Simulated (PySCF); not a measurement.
The calculation's input:

```
{"job": {"kind": "nmr", "xc": "PBE0", "basis": "pcSseg-1"}, "charge": 0, "multiplicity": 1}
C     -1.977481    -0.771624    -0.704435
C     -0.524674    -0.579839    -1.152704
C      0.323400    -0.050467    -0.041127
O      0.332006     1.377311     0.205446
C     -0.168220     2.280678    -0.747753
C      1.068778    -0.670660     0.883015
C      1.214207    -2.168639     0.880482
Al     1.366211     1.126669     1.768662
H     -2.018353    -1.448940     0.144548
H     -2.570690    -1.191157    -1.513819
H     -2.424769     0.172750    -0.401560
H     -0.489608     0.075129    -2.025829
H     -0.115141    -1.547805    -1.448395
H     -0.018244     3.277038    -0.335042
H     -1.236050     2.125746    -0.924883
H      0.377248     2.206164    -1.692960
H      0.248348    -2.654870     1.019105
H      1.632401    -2.511680    -0.067162
H      1.875534    -2.489820     1.680377
H      0.412848     1.535564     2.930515
H      2.683326     1.925393     1.543049
```

Launched as:

```sh
OMP_NUM_THREADS=1 python probes_run.py task.json out
```

Geometry: GFN2-xTB.

These are results of PBE0/pcSseg-1, SCF density, gas phase, non-relativistic in PySCF 2.14.0, not measurements.

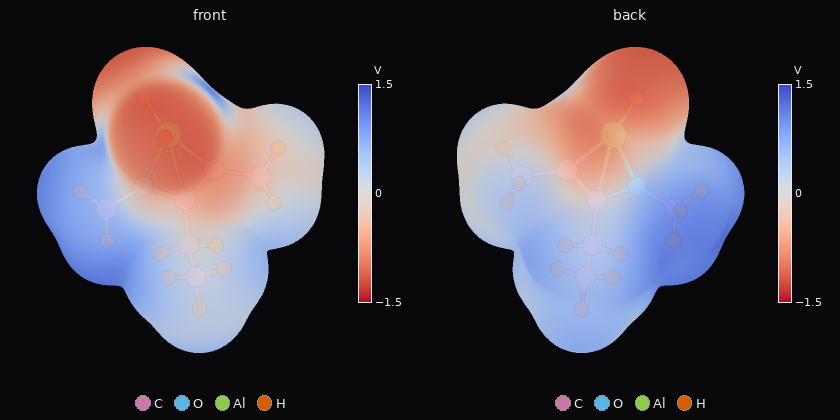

C$_{6}$H$_{13}$AlO. The electrostatic potential painted on the density surface at 0.001 e/bohr³, seen from the front and from behind; red is negative and blue positive.

Question: Describe the electrostatic potential map.

Answer: The most negative region (about −1.1 V) lies over H20 and H21, the most positive (about +1.1 V) over C5 and H15.

Run time: the PBE0/pcSseg-1 NMR shielding run behind this (21 atoms in its input) took 2.5 min on one thread of Intel Xeon at 2.5 GHz, with a peak memory of 0.96 GiB. The host was shared, so the time is rough.
